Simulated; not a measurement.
# Sc2AsP: how the settings move a single-point run, part 2 of 2

Question: which choices in the input matter for Sc2AsP? The cell is built on a prototype (ordering on rocksalt) and needn't be the phase found in nature.

Reference level DFT, PBE, plane waves, PAW. Earlier steps stand in the parts before.

## Step 7: Changed: mixing.ndim 2

File input.yaml:

```yaml
crystal:
  lattice:
    - [1.9064048305, 1.1006633421, 6.2397243366]
    - [-1.9064048305, 1.1006633421, 6.2397243366]
    - [0.0, -2.2013266842, 6.2397243366]
  atoms:
    - { symbol: P, position: [1.0, 0.0, 0.0] }
    - { symbol: As, position: [0.5, 0.5, 0.5] }
    - { symbol: Sc, position: [0.2525091727, 0.2525091727, 0.2525091727] }
    - { symbol: Sc, position: [0.7474908273, 0.7474908273, 0.7474908273] }
kpoints:
  mp_grid: { grid: [6, 6, 6] }
hamiltonian:
  xc: pbe
scf:
  occupations: { method: fermi_dirac, width: 0.02 }
  n_extra_bands: 5
  mixing: { ndim: 2 }
  max_iter: 89
output:
  forces: true
  stress: true
  eigenvalues: true
```

Run with:

```
$ dft run input.yaml --threads 4 --pin off --max-ram 3686MiB --backend cpu --events-out ev --progress --plain --runs-dir out
```

Log:

```text
Warning: RAYON_NUM_THREADS=4 ignored (pool sized by the plan → 4); use --threads N
basis.fft_grid_basis auto: the FFT boxes are laid along the combinations [[1, 0, -1], [0, 1, -1], [0, 0, 1]] of the cell's own vectors, 3.813, 3.813 and 6.617 Å long. The dense box has 27×27×45 points. Along the cell's own vectors, as sized, it would have 45×45×45, 2.78 times as many. Of the 12 symmetry operations that the crystal satisfies within crystal.symmetry.tolerance (time reversal apart; of a slab, those that keep its plane) the dense box along the cell's own vectors carries 12, and the one as laid loses 8 of those. basis.fft_grid_basis: typed keeps the cell's own vectors: state it where this run's energies or levels are differenced outside the engine with another run's, or held beside a run that keeps those vectors.
scf.n_extra_bands = 5 over 21 filled bands (N_el = 42.0): the run solves 26 bands
Engine: dft, aarch64-unknown-linux-gnu
Pseudopotentials: kind: paw
Pseudopotential: P, paw, valence charge 5, recommended cutoff 420 eV (normal), P.paw
Pseudopotential: As, paw, valence charge 15, recommended cutoff 420 eV (normal), As.paw
Pseudopotential: Sc, paw, valence charge 11, recommended cutoff 420 eV (normal), Sc.paw
Functional definition: PBE
  parameter kappa = 0.804
  parameter beta = 0.06672455060314922
  exchange = pbe_x(kappa = kappa, mu = beta*pi^2/3)
  correlation = pbe_c(beta = beta)
Crystal: 4 atoms, lattice volume = 78.557 Å³
Basis set: ecut = 420 eV, 1527 PW (Γ), FFT grids on a1−a3, a2−a3, a3, exchange–correlation on 54×54×90 points (8 copies of the dense FFT grid, shifted against one another)
Bands: 26, of which v1, the nominal top of the filled ones, is band 21 counted from 1 (20 counted from 0)
Symmetry: 12 space group operations
Space group: R-3m (ITA 166), of the structure as read, at distance tolerance 4.3e-5 Å
k-points: 32 of 216
Non-local potential: P, projectors of the file, l = 0: 2, l = 1: 2, l = 2: 2
Non-local potential: As, projectors of the file, l = 0: 2, l = 1: 2, l = 2: 3, l = 3: 1
Non-local potential: Sc, projectors of the file, l = 0: 3, l = 1: 2, l = 2: 3, l = 3: 1
PAW form: soft (Blöchl's): semilocal exchange-correlation on the pseudo side does not see the compensation charge
PAW one-centre angular grid: P, 110 points (default); XC on 64 Gauss nodes
PAW one-centre angular grid: As, 590 points (default); XC on 64 Gauss nodes
PAW one-centre angular grid: Sc, 590 points (default); XC on 64 Gauss nodes
Initial density: superposition of atomic densities (neutral atoms: chi_scale 0, normalization atom), corrected by the library's trained network
Initial wavefunctions: pseudopotential atomic-orbital guess
Functional: x = pbe(κ = 0.804, μ = 0.2195149727645171), c = pbe(β = 0.06672455060314922)
SCF iter   1: F=—  HF=-9889.221157 eV  |F-HF|=—  |Δ(HF+E_count)|=         —  Δρ=8.58e-4  dr2=5.09e-4  ethr=1.77e-3  ⟨swp⟩=6.7  Hψ=3478  notcnv=0
preconditioner: auto → Resta (q_TF=auto, 2.458 Å⁻¹)  ε∞=7.9  [insulator: Δε(μ)=0.148 eV  Ē_g=6.380 eV  σ=0.020 eV  W_gap=0.94  n_scr=22 (ndim 2)  ℏωp=16.8 eV  f_vac=0.000  D(μ)=0.11/eV (n_scr^D=0)  ε∞_Penn≈7.9]
SCF iter   2: F=—  HF=-9889.220517 eV  |F-HF|=—  |Δ(HF+E_count)|=   6.40e-4  Δρ=5.02e-4  dr2=1.67e-4  ethr=1.21e-6  ⟨swp⟩=3.0  Hψ=1699  notcnv=0  defer=15
SCF iter   3: F=—  HF=-9889.220570 eV  |F-HF|=—  |Δ(HF+E_count)|=   5.34e-5  Δρ=8.52e-5  dr2=1.22e-5  ethr=3.97e-7  ⟨swp⟩=2.0  Hψ=1408  notcnv=0  defer=15
SCF iter   4: F=—  HF=-9889.220539 eV  |F-HF|=—  |Δ(HF+E_count)|=   3.12e-5  Δρ=3.58e-5  dr2=1.25e-6  ethr=2.90e-8  ⟨swp⟩=2.0  Hψ=1408  notcnv=0  defer=15
SCF iter   5: F=—  HF=-9889.220538 eV  |F-HF|=—  |Δ(HF+E_count)|=   1.21e-6  Δρ=2.40e-5  dr2=7.03e-7  ethr=2.99e-9  ⟨swp⟩=2.0  Hψ=1413  notcnv=0  defer=15
SCF iter   6: F=—  HF=-9889.220538 eV  |F-HF|=—  |Δ(HF+E_count)|=   4.52e-8  Δρ=1.25e-5  dr2=1.82e-7  ethr=1.67e-9  ⟨swp⟩=2.0  Hψ=913  notcnv=0  defer=15
SCF iter   7: F=-9889.220538 eV  HF=-9889.220538 eV  |F-HF|=3.94e-8  |Δ(HF+E_count)|=   4.10e-8  Δρ=4.88e-6  dr2=3.27e-8  ethr=2.38e-10  ⟨swp⟩=7.2  Hψ=3236  notcnv=0
SCF 1 converged in 7 iterations: F = -9889.220538 eV  dr2 = 3.27e-8
SCF converged after 7 iterations
Free energy (F): -9889.220538 eV
Harris-Foulkes:  -9889.220538 eV  (|F-HF|=3.94e-8)
Internal energy: -9889.220296 eV  (E = F + TS)
E sigma→0 (E₀):  -9889.220417 eV
Entropy (-TS):   -0.000242 eV (-0.060 meV/atom)
Fermi energy:    10.246725 eV
--- Per-component energies (eV) ---
  E_band       = -511.716598
  E_kinetic    = 699.617730
  E_local      = -3594.599472  (includes V_loc(G=0)·N_el)
  E_nonlocal   = -474.091612
  E_hartree    = 1633.580500
  E_xc         = -353.226236
  E_vxc        = -403.505924  (∫ρ·V_xc dr)
  E_paw        = -4314.669736  (= ΣΔE_a)
  E_vpaw       = -6.295514  (= ΣTr[D̂ρ^β])
  E_aug_tail   = 0.000030  (compensation charges beyond the density's cutoff)
  E_ewald      = -3485.831501
  E_smearing   = -0.000242  (= −TS)
  E_closure    = 0.000000  (closes the sum)
  Σ components = -9889.220538   (vs F -9889.220538, Δ=0.00e0)
--- Forces (eV/Å), atoms counted from 1 ---
  atom   1  P     -0.00000000     0.00000000     0.00000000
  atom   2  As    -0.00000000     0.00000000    -0.00000000
  atom   3  Sc     0.00000000     0.00000000     0.08384746
  atom   4  Sc     0.00000000    -0.00000000    -0.08384746
  max |Σ_I F_I| component: 2.78e-17 eV/Å
--- Stress (GPa, compression-positive) ---
        0.250997       0.000000       0.000000
        0.000000       0.250997      -0.000000
        0.000000      -0.000000      -0.301707
  P = ⅓ Tr σ = 0.0668 GPa (0.668 kbar)
--- Band table (eV; the first three rows and the last of 32) ---
  k-point 0: bands = ["-39.0552", "-39.0463", "-24.1515", "-24.1515", "-24.1344", "-24.1321", "-24.1321", "-17.7564", "-17.6532", "-17.6532", "-17.6480", "-17.6451", "-17.6451", "-1.0315", "0.8153", "5.5582", "8.4124", "8.4124", "11.2147", "11.2785", "11.2785", "11.4295", "11.4295", "11.4314", "11.8323", "11.8323"]
  k-point 1: bands = ["-39.0532", "-39.0454", "-24.1514", "-24.1513", "-24.1341", "-24.1322", "-24.1317", "-17.7449", "-17.6736", "-17.6663", "-17.6574", "-17.6502", "-17.6501", "-0.7303", "0.8295", "5.9609", "8.0220", "8.4825", "9.1400", "9.9600", "10.1452", "11.3820", "11.9356", "12.4160", "12.8286", "12.8706"]
  k-point 2: bands = ["-39.0487", "-39.0442", "-24.1513", "-24.1510", "-24.1337", "-24.1320", "-24.1307", "-17.7189", "-17.7113", "-17.7071", "-17.6652", "-17.6614", "-17.6606", "-0.0210", "0.9018", "6.7573", "7.2037", "7.3160", "8.6032", "8.7973", "9.3302", "11.3692", "12.2541", "12.5977", "13.0269", "13.1844"]
  k-point 31: bands = ["-39.0518", "-39.0497", "-24.1515", "-24.1515", "-24.1344", "-24.1321", "-24.1321", "-17.7109", "-17.6945", "-17.6527", "-17.6527", "-17.6457", "-17.6457", "-0.5245", "-0.0145", "7.6761", "7.9069", "9.0211", "9.0211", "9.4526", "9.4526", "12.0167", "12.0167", "12.2966", "12.2966", "12.3169"]
```

It took 1.2 s on 4 threads of Arm Neoverse V1, shared host; peak memory 0.42 GiB.

Energy and cycle count are those of the reference, so the change (mixing) left the result and the number of cycles as they were.

## Step 8: Changing settings: occupations.method tetrahedron, width left out

File input.yaml:

```yaml
crystal:
  lattice:
    - [1.9064048305, 1.1006633421, 6.2397243366]
    - [-1.9064048305, 1.1006633421, 6.2397243366]
    - [0.0, -2.2013266842, 6.2397243366]
  atoms:
    - { symbol: P, position: [1.0, 0.0, 0.0] }
    - { symbol: As, position: [0.5, 0.5, 0.5] }
    - { symbol: Sc, position: [0.2525091727, 0.2525091727, 0.2525091727] }
    - { symbol: Sc, position: [0.7474908273, 0.7474908273, 0.7474908273] }
kpoints:
  mp_grid: { grid: [6, 6, 6] }
hamiltonian:
  xc: pbe
scf:
  occupations: { method: tetrahedron }
  n_extra_bands: 5
output:
  forces: true
  stress: true
  eigenvalues: true
```

Run with:

```
$ dft run input.yaml --threads 4 --pin off --max-ram 3686MiB --backend cpu --events-out ev --progress --plain --runs-dir out
```

Log:

```text
Warning: output.forces, output.stress, relax.cell or npt_langevin: where a Kohn–Sham band that disperses or a degenerate level is filled in part under the method tetrahedron, the forces or the stress that this run publishes need not agree with its energy (scf.occupations.method in the input reference, under Limitations); prefer a smearing scheme for the forces or the stress
Warning: RAYON_NUM_THREADS=4 ignored (pool sized by the plan → 4); use --threads N
basis.fft_grid_basis auto: the FFT boxes are laid along the combinations [[1, 0, -1], [0, 1, -1], [0, 0, 1]] of the cell's own vectors, 3.813, 3.813 and 6.617 Å long. The dense box has 27×27×45 points. Along the cell's own vectors, as sized, it would have 45×45×45, 2.78 times as many. Of the 12 symmetry operations that the crystal satisfies within crystal.symmetry.tolerance (time reversal apart; of a slab, those that keep its plane) the dense box along the cell's own vectors carries 12, and the one as laid loses 8 of those. basis.fft_grid_basis: typed keeps the cell's own vectors: state it where this run's energies or levels are differenced outside the engine with another run's, or held beside a run that keeps those vectors.
scf.n_extra_bands = 5 over 21 filled bands (N_el = 42.0): the run solves 26 bands
[... 10 set-up lines as earlier in the session ...]
Crystal: 4 atoms, lattice volume = 78.557 Å³
Basis set: ecut = 420 eV, 1527 PW (Γ), FFT grids on a1−a3, a2−a3, a3, exchange–correlation on 54×54×90 points (8 copies of the dense FFT grid, shifted against one another)
Bands: 26, of which v1, the nominal top of the filled ones, is band 21 counted from 1 (20 counted from 0)
[... 2 set-up lines as earlier in the session ...]
k-points: 32 of 216
[... 10 set-up lines as earlier in the session ...]
SCF iter   1: F=—  HF=-9889.215513 eV  |F-HF|=—  |Δ(HF+E_count)|=         —  Δρ=1.33e-3  dr2=1.86e-3  ethr=1.77e-3  ⟨swp⟩=6.8  Hψ=3491  notcnv=0
preconditioner: auto → Kerker (q_TF=auto, 2.458 Å⁻¹)  [metal: no gap  n_scr=22 (ndim 8)  ℏωp=16.8 eV  f_vac=0.000]
SCF iter   2: F=—  HF=-9889.215047 eV  |F-HF|=—  |Δ(HF+E_count)|=   4.66e-4  Δρ=7.85e-4  dr2=5.99e-4  ethr=4.42e-6  ⟨swp⟩=3.1  Hψ=1643  notcnv=0  defer=13
SCF iter   3: F=—  HF=-9889.215149 eV  |F-HF|=—  |Δ(HF+E_count)|=   1.02e-4  Δρ=2.49e-4  dr2=1.26e-4  ethr=1.43e-6  ⟨swp⟩=2.0  Hψ=1575  notcnv=0  defer=13
SCF iter   4: F=—  HF=-9889.215227 eV  |F-HF|=—  |Δ(HF+E_count)|=   7.83e-5  Δρ=9.16e-5  dr2=1.72e-5  ethr=2.99e-7  ⟨swp⟩=2.7  Hψ=1604  notcnv=0  defer=13
SCF iter   5: F=—  HF=-9889.215202 eV  |F-HF|=—  |Δ(HF+E_count)|=   2.58e-5  Δρ=4.51e-5  dr2=4.09e-6  ethr=4.09e-8  ⟨swp⟩=2.8  Hψ=1620  notcnv=0  defer=13
SCF iter   6: F=—  HF=-9889.215204 eV  |F-HF|=—  |Δ(HF+E_count)|=   2.74e-6  Δρ=1.39e-5  dr2=4.04e-7  ethr=9.74e-9  ⟨swp⟩=2.9  Hψ=1207  notcnv=0  defer=13
SCF iter   7: F=-9889.215207 eV  HF=-9889.215207 eV  |F-HF|=1.36e-8  |Δ(HF+E_count)|=   2.41e-6  Δρ=4.90e-6  dr2=3.04e-8  ethr=2.38e-10  ⟨swp⟩=5.7  Hψ=2895  notcnv=0
SCF 1 converged in 7 iterations: F = -9889.215207 eV  dr2 = 3.04e-8
SCF converged after 7 iterations
Stability not checked: this state was not tested for a lower state beside it, because cold or Methfessel-Paxton smearing, or corrected tetrahedra, fill the levels in a way that the test cannot read (fill_not_monotonic; see scf.lower_state_search)
Free energy (F): -9889.215207 eV
Harris-Foulkes:  -9889.215207 eV  (|F-HF|=1.36e-8)
Internal energy: -9889.214978 eV  (E = F + TS)
E sigma→0 (E₀):  -9889.215207 eV
Entropy (-TS):   -0.000229 eV (-0.057 meV/atom)
Fermi energy:    10.412736 eV
--- Per-component energies (eV) ---
  E_band       = -511.504168
  E_kinetic    = 699.716154
  E_local      = -3594.832729  (includes V_loc(G=0)·N_el)
  E_nonlocal   = -474.118203
  E_hartree    = 1633.780159
  E_xc         = -353.276729
  E_vxc        = -403.569305  (∫ρ·V_xc dr)
  E_paw        = -4314.652160  (= ΣΔE_a)
  E_vpaw       = -6.257541  (= ΣTr[D̂ρ^β])
  E_aug_tail   = 0.000030  (compensation charges beyond the density's cutoff)
  E_ewald      = -3485.831501
  E_smearing   = -0.000229  (= −TS)
  E_closure    = -0.000000  (closes the sum)
  Σ components = -9889.215207   (vs F -9889.215207, Δ=0.00e0)
--- Forces (eV/Å), atoms counted from 1 ---
  atom   1  P     -0.00000000     0.00000000     0.00000000
  atom   2  As     0.00000000     0.00000000    -0.00000000
  atom   3  Sc     0.00000000     0.00000000     0.06739490
  atom   4  Sc     0.00000000    -0.00000000    -0.06739490
  max |Σ_I F_I| component: 1.39e-17 eV/Å
--- Stress (GPa, compression-positive) ---
        0.354344       0.000000       0.000000
        0.000000       0.354344      -0.000000
        0.000000      -0.000000       0.100864
  P = ⅓ Tr σ = 0.2699 GPa (2.699 kbar)
--- Band table (eV; the first three rows and the last of 32) ---
  k-point 0: bands = ["-39.0670", "-39.0580", "-24.1230", "-24.1230", "-24.1051", "-24.1041", "-24.1041", "-17.7677", "-17.6642", "-17.6642", "-17.6595", "-17.6560", "-17.6560", "-1.0206", "0.8256", "5.5642", "8.4152", "8.4152", "11.2272", "11.2887", "11.2887", "11.4246", "11.4246", "11.4259", "11.8258", "11.8258"]
  k-point 1: bands = ["-39.0650", "-39.0572", "-24.1229", "-24.1228", "-24.1048", "-24.1041", "-24.1037", "-17.7563", "-17.6846", "-17.6772", "-17.6683", "-17.6616", "-17.6611", "-0.7190", "0.8398", "5.9670", "8.0251", "8.4854", "9.1456", "9.9655", "10.1496", "11.3775", "11.9300", "12.4143", "12.8225", "12.8681"]
  k-point 2: bands = ["-39.0605", "-39.0560", "-24.1227", "-24.1224", "-24.1049", "-24.1035", "-24.1028", "-17.7302", "-17.7222", "-17.7180", "-17.6761", "-17.6729", "-17.6715", "-0.0079", "0.9114", "6.7623", "7.2064", "7.3233", "8.6057", "8.8029", "9.3357", "11.3657", "12.2502", "12.5912", "13.0195", "13.1791"]
  k-point 31: bands = ["-39.0636", "-39.0615", "-24.1230", "-24.1230", "-24.1051", "-24.1041", "-24.1041", "-17.7223", "-17.7058", "-17.6636", "-17.6636", "-17.6566", "-17.6566", "-0.5104", "-0.0082", "7.6816", "7.9158", "9.0223", "9.0223", "9.4579", "9.4579", "12.0100", "12.0100", "12.2910", "12.2910", "12.3137"]
```

It took 1.2 s on 4 threads of Arm Neoverse V1, shared host; peak memory 0.42 GiB.

Changing the smearing moves the energy by +1.3 meV/atom (σ→0 values).

## Step 9: Changed: preconditioner resta

File input.yaml:

```yaml
crystal:
  lattice:
    - [1.9064048305, 1.1006633421, 6.2397243366]
    - [-1.9064048305, 1.1006633421, 6.2397243366]
    - [0.0, -2.2013266842, 6.2397243366]
  atoms:
    - { symbol: P, position: [1.0, 0.0, 0.0] }
    - { symbol: As, position: [0.5, 0.5, 0.5] }
    - { symbol: Sc, position: [0.2525091727, 0.2525091727, 0.2525091727] }
    - { symbol: Sc, position: [0.7474908273, 0.7474908273, 0.7474908273] }
kpoints:
  mp_grid: { grid: [6, 6, 6] }
hamiltonian:
  xc: pbe
scf:
  occupations: { method: fermi_dirac, width: 0.02 }
  n_extra_bands: 5
  mixing: { preconditioner: resta }
output:
  forces: true
  stress: true
  eigenvalues: true
```

Run with:

```
$ dft run input.yaml --threads 4 --pin off --max-ram 3686MiB --backend cpu --events-out ev --progress --plain --runs-dir out
```

Log:

```text
Warning: RAYON_NUM_THREADS=4 ignored (pool sized by the plan → 4); use --threads N
basis.fft_grid_basis auto: the FFT boxes are laid along the combinations [[1, 0, -1], [0, 1, -1], [0, 0, 1]] of the cell's own vectors, 3.813, 3.813 and 6.617 Å long. The dense box has 27×27×45 points. Along the cell's own vectors, as sized, it would have 45×45×45, 2.78 times as many. Of the 12 symmetry operations that the crystal satisfies within crystal.symmetry.tolerance (time reversal apart; of a slab, those that keep its plane) the dense box along the cell's own vectors carries 12, and the one as laid loses 8 of those. basis.fft_grid_basis: typed keeps the cell's own vectors: state it where this run's energies or levels are differenced outside the engine with another run's, or held beside a run that keeps those vectors.
scf.n_extra_bands = 5 over 21 filled bands (N_el = 42.0): the run solves 26 bands
[... 10 set-up lines as earlier in the session ...]
Crystal: 4 atoms, lattice volume = 78.557 Å³
Basis set: ecut = 420 eV, 1527 PW (Γ), FFT grids on a1−a3, a2−a3, a3, exchange–correlation on 54×54×90 points (8 copies of the dense FFT grid, shifted against one another)
Bands: 26, of which v1, the nominal top of the filled ones, is band 21 counted from 1 (20 counted from 0)
[... 2 set-up lines as earlier in the session ...]
k-points: 32 of 216
[... 10 set-up lines as earlier in the session ...]
SCF iter   1: F=—  HF=-9889.221157 eV  |F-HF|=—  |Δ(HF+E_count)|=         —  Δρ=8.58e-4  dr2=5.09e-4  ethr=1.77e-3  ⟨swp⟩=6.7  Hψ=3478  notcnv=0
preconditioner: resta → Resta (q_TF=auto, 2.458 Å⁻¹)  ε∞=7.9, the Penn estimate 7.898293320447029  [insulator: Δε(μ)=0.148 eV  Ē_g=6.380 eV  σ=0.020 eV  W_gap=0.94  ℏωp=16.8 eV]
SCF iter   2: F=—  HF=-9889.220517 eV  |F-HF|=—  |Δ(HF+E_count)|=   6.40e-4  Δρ=5.02e-4  dr2=1.67e-4  ethr=1.21e-6  ⟨swp⟩=3.0  Hψ=1699  notcnv=0  defer=15
SCF iter   3: F=—  HF=-9889.220570 eV  |F-HF|=—  |Δ(HF+E_count)|=   5.34e-5  Δρ=8.52e-5  dr2=1.22e-5  ethr=3.97e-7  ⟨swp⟩=2.0  Hψ=1408  notcnv=0  defer=15
SCF iter   4: F=—  HF=-9889.220538 eV  |F-HF|=—  |Δ(HF+E_count)|=   3.25e-5  Δρ=3.39e-5  dr2=9.72e-7  ethr=2.90e-8  ⟨swp⟩=2.0  Hψ=1408  notcnv=0  defer=15
SCF iter   5: F=—  HF=-9889.220538 eV  |F-HF|=—  |Δ(HF+E_count)|=   6.09e-8  Δρ=1.79e-5  dr2=1.68e-7  ethr=2.31e-9  ⟨swp⟩=2.0  Hψ=1411  notcnv=0  defer=15
SCF iter   6: F=-9889.220538 eV  HF=-9889.220538 eV  |F-HF|=9.29e-9  |Δ(HF+E_count)|=   1.16e-7  Δρ=4.32e-6  dr2=1.88e-8  ethr=2.38e-10  ⟨swp⟩=7.7  Hψ=3249  notcnv=0
SCF 1 converged in 6 iterations: F = -9889.220538 eV  dr2 = 1.88e-8
SCF converged after 6 iterations
Free energy (F): -9889.220538 eV
Harris-Foulkes:  -9889.220538 eV  (|F-HF|=9.29e-9)
Internal energy: -9889.220296 eV  (E = F + TS)
E sigma→0 (E₀):  -9889.220417 eV
Entropy (-TS):   -0.000242 eV (-0.060 meV/atom)
Fermi energy:    10.246733 eV
--- Per-component energies (eV) ---
  E_band       = -511.712391
  E_kinetic    = 699.618349
  E_local      = -3594.600382  (includes V_loc(G=0)·N_el)
  E_nonlocal   = -474.086109
  E_hartree    = 1633.579401
  E_xc         = -353.225569
  E_vxc        = -403.505125  (∫ρ·V_xc dr)
  E_paw        = -4314.674515  (= ΣΔE_a)
  E_vpaw       = -6.296595  (= ΣTr[D̂ρ^β])
  E_aug_tail   = 0.000030  (compensation charges beyond the density's cutoff)
  E_ewald      = -3485.831501
  E_smearing   = -0.000242  (= −TS)
  E_closure    = -0.000000  (closes the sum)
  Σ components = -9889.220538   (vs F -9889.220538, Δ=0.00e0)
--- Forces (eV/Å), atoms counted from 1 ---
  atom   1  P      0.00000000     0.00000000     0.00000000
  atom   2  As     0.00000000     0.00000000     0.00000000
  atom   3  Sc     0.00000000     0.00000000     0.08391954
  atom   4  Sc     0.00000000    -0.00000000    -0.08391954
  max |Σ_I F_I| component: 0.00e0 eV/Å
--- Stress (GPa, compression-positive) ---
        0.250770       0.000000       0.000000
        0.000000       0.250770      -0.000000
        0.000000      -0.000000      -0.301983
  P = ⅓ Tr σ = 0.0665 GPa (0.665 kbar)
--- Band table (eV; the first three rows and the last of 32) ---
  k-point 0: bands = ["-39.0554", "-39.0464", "-24.1509", "-24.1509", "-24.1338", "-24.1315", "-24.1315", "-17.7565", "-17.6534", "-17.6534", "-17.6482", "-17.6452", "-17.6452", "-1.0314", "0.8153", "5.5582", "8.4124", "8.4124", "11.2148", "11.2786", "11.2786", "11.4294", "11.4294", "11.4313", "11.8322", "11.8322"]
  k-point 1: bands = ["-39.0533", "-39.0456", "-24.1508", "-24.1507", "-24.1335", "-24.1316", "-24.1311", "-17.7451", "-17.6738", "-17.6664", "-17.6575", "-17.6503", "-17.6503", "-0.7302", "0.8296", "5.9610", "8.0220", "8.4826", "9.1401", "9.9600", "10.1453", "11.3820", "11.9356", "12.4159", "12.8285", "12.8705"]
  k-point 2: bands = ["-39.0488", "-39.0444", "-24.1507", "-24.1504", "-24.1331", "-24.1314", "-24.1301", "-17.7191", "-17.7114", "-17.7072", "-17.6654", "-17.6616", "-17.6607", "-0.0209", "0.9018", "6.7573", "7.2037", "7.3161", "8.6032", "8.7973", "9.3303", "11.3692", "12.2540", "12.5976", "13.0268", "13.1843"]
  k-point 31: bands = ["-39.0520", "-39.0498", "-24.1509", "-24.1509", "-24.1338", "-24.1315", "-24.1315", "-17.7110", "-17.6946", "-17.6528", "-17.6528", "-17.6458", "-17.6458", "-0.5244", "-0.0145", "7.6761", "7.9070", "9.0211", "9.0211", "9.4526", "9.4526", "12.0166", "12.0166", "12.2965", "12.2965", "12.3169"]
```

Wall time 1.6 s (4 threads of Arm Neoverse V1, shared host); peak memory 0.42 GiB.

The changed mixing doesn't alter the result here (within 0.5 meV/atom).

## Step 10: Side by side

What follows sums up all 2 parts.

```csv
run,ending,energy change,pressure (GPa),gap (eV),force (eV/Å),cycles,time
reference,converged,0,0.1,0.00,0.08,7,1.9 s
1: accuracy low,converged,0.0 meV/atom,0.1,0.00,0.08,6,1.1 s
2: n_extra_bands 0,refused,-,-,-,-,-,0.04 s
3: ecutwfc 750,converged,-0.7 meV/atom,0.1,0.00,0.08,6,2.1 s
4: mixing.ndim 2,converged,0.0 meV/atom,0.1,0.00,0.08,7,1.2 s
"5: occupations.method tetrahedron, width left out",converged,+1.3 meV/atom (σ→0),0.3,0.00,0.07,7,1.2 s
6: preconditioner resta,converged,0.0 meV/atom,0.1,0.00,0.08,6,1.6 s
```

Times don't compare one to one where runs were asked for different outputs or read a saved state (see the inputs); cycles may leave out searches for a lower state.

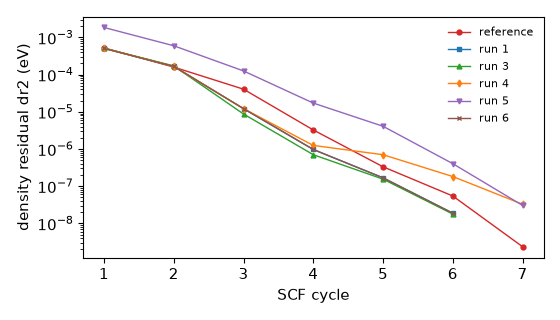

Residual by cycle in the longest SCF loop of each run; runs are numbered as in the table.

**Reading.** 1 of the 6 altered inputs did not end normally.
